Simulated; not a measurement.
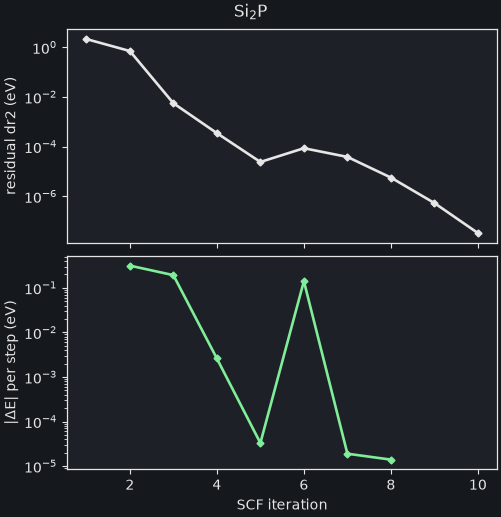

The plot shows the SCF iterations of a calculation: density residual dr2, step-to-step change of the Harris–Foulkes energy. Energy differences below 3 × 10⁻⁶ eV aren't drawn. The starting density is a sum of atomic densities corrected by a trained network.

Si₂P (3 atoms in the cell), run with an electronic-structure code.

```
crystal:
  lattice:
    - [0.0, 2.8954649627, 2.8954649627]
    - [2.8954649627, 0.0, 2.8954649627]
    - [2.8954649627, 2.8954649627, 0.0]
  atoms:
    - { symbol: Si, position: [0.25, 0.25, 0.25] }
    - { symbol: Si, position: [0.75, 0.75, 0.75] }
    - { symbol: P, position: [0.0, 0.0, 0.0] }
basis:
  ecutwfc: "50 eV"
kpoints:
  mp_grid: { grid: [14, 14, 14] }
hamiltonian:
  xc: pbe
scf:
  occupations: { method: gaussian, width: 0.1 }
  max_iter: 50
output:
  forces: true
  eigenvalues: true
  stress: true
```

Run as:
```bash
dft run input.yaml --threads 1 --pin off --max-ram 2560MiB --backend cpu --events-out ev --progress --plain --runs-dir out
```

**Did the calculation converge?**

The run converged; it took 10 iterations. The residual comes down, with one marked jump up, by a factor of about 4, at step 6.

**Read the residual at the first and at the last step drawn.**

It starts near 2 and ends near 3 × 10⁻⁸ eV.

**Is anything amiss with this input?**

The input holds a fault (a cutoff far too low). The SCF closed all the same, which doesn't make the results meaningful for the real system.

Time and hardware: the run behind this (3 atoms in its input) took 0.79 s on one thread of AMD EPYC 7R43 (Zen 3), with a peak memory of 0.27 GiB. The host was shared, and the program was a development build.
